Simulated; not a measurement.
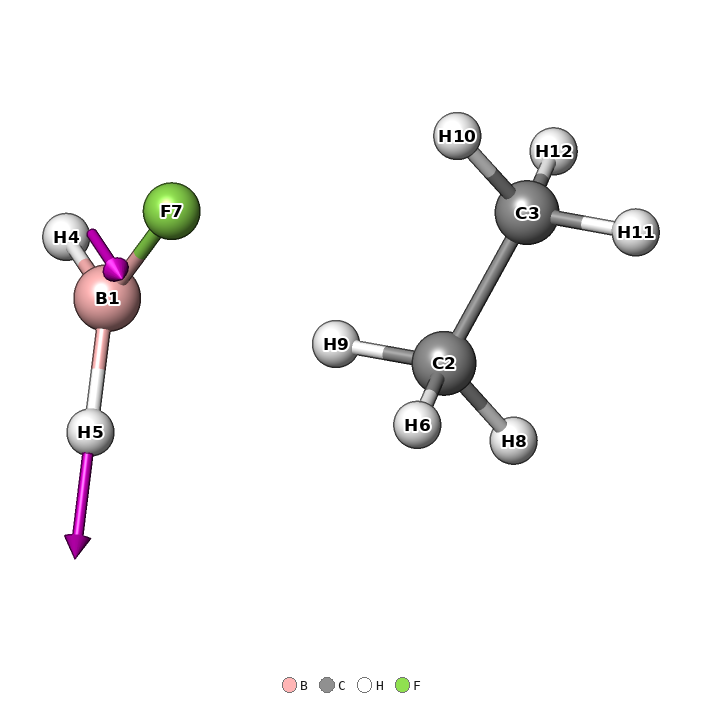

The arrows show one normal mode. Harmonic vibrations computed with RKS PBE0-D4/def2-TZVP at a stationary point of the same level.

### What kind of motion is it?

Mostly out-of-phase stretching of 2 B–H bonds.

### Estimate its harmonic wavenumber.

2675 cm⁻¹; it is mode 24 of 30 counted from the lowest.

Run time: the PBE0-D4/def2-TZVP vibrational analysis behind this (12 atoms in its input) took 1.7 min (wall time) on 4 threads (processor not recorded). The program was a development build.
